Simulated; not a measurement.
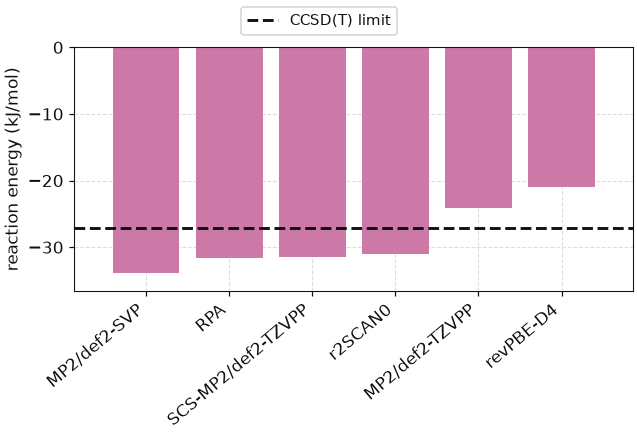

Electronic reaction energy of C₂H₆AlClO (C[CH2][Al]([OH])[Cl]) + H₂ ([H][H]) → AlH₂OCl ([OH][AlH][Cl]) + C₂H₆ (CC) (SMILES in brackets) at several levels (functionals in def2-TZVPP unless a basis is named), isolated molecules at PBE0-D4 triple-zeta geometries, minima by their frequencies, no zero-point or thermal terms. The line is frozen-core CCSD(T) at the basis limit (MP2 extrapolated from triple and quadruple zeta, plus CCSD(T) less MP2 in a smaller set). RPA holds a correlation term that converges slowly with the basis, so part of the distance to the limit is basis error. No dispersion term is added to r2SCAN0. The distance of MP2/def2-SVP, SCS-MP2/def2-TZVPP and MP2/def2-TZVPP to the limit includes basis error.

Which level comes closest to the line (CCSD(T) limit), and which misses most?

Closest MP2/def2-TZVPP (−24.2 kJ/mol), against −27.1 kJ/mol; farthest MP2/def2-SVP (−33.9 kJ/mol).

What do zero-point energy and temperature add?

Zero-point change 17.3 kJ/mol; at 298.15 K and 1 bar the CCSD(T) limit plus thermal terms gives an enthalpy of reaction of −15.7 and a free energy of −19.1 kJ/mol (harmonic PBE0-D4 modes, ideal gas).

Caveats: one conformer of each flexible molecule.
